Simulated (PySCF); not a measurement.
System: C4H6F2 (SMILES FC1(F)CCC1).

```xyz
12

F     2.2496   -0.0574    0.0224
C     0.9361   -0.0081    0.3753
F     0.9277    0.0123    1.7232
C     0.0440    1.0383   -0.2794
C    -1.0812    0.0338    0.0294
C    -0.0401   -1.0601   -0.2448
H     0.2584    1.1259   -1.3373
H     0.0070    2.0222    0.1867
H    -1.9604    0.0579   -0.6118
H    -1.3759    0.0636    1.0725
H    -0.1340   -2.0120    0.2736
H     0.1724   -1.2048   -1.2959
```

Geometry: GFN2-xTB, coordinate held.

Computed with PySCF 2.14.0, PBE0/pcSseg-1, SCF density, in a chloroform solvent model, non-relativistic.

Q: What can the converged electron density and electron localisation function tell about the bonding?

A: C–F (1.35 Å): ρ is about 2.3 e/Å³ halfway, with its minimum of 1.8 e/Å³ about 0.5 Å from C; the ELF peaks at about 0.85 between the atoms, as expected for a polar covalent bond.
C–H (1.09 Å): ρ is about 2 e/Å³ halfway; the ELF climbs to about 1 towards the hydrogen, as it does in any bond to H: an ordinary covalent bond to hydrogen.

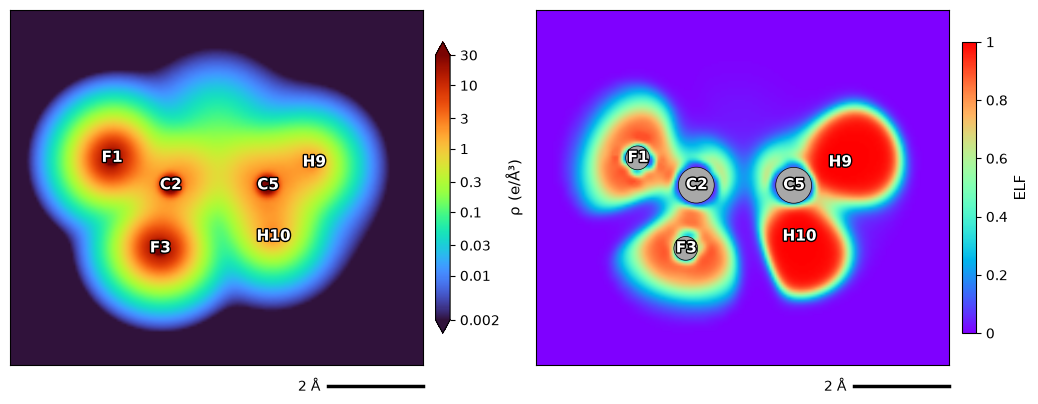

Computed electron density and electron localisation function on the plane of atoms F1, C2 and F3, in this order. Grey discs cover the atomic cores in the ELF map. 

Time and hardware: the PBE0/pcSseg-1 NMR shielding run behind this (12 atoms in its input) took 22 s on one thread of Arm Neoverse N1, with a peak memory of 0.64 GiB. The host was shared with other jobs, which can slow a run.
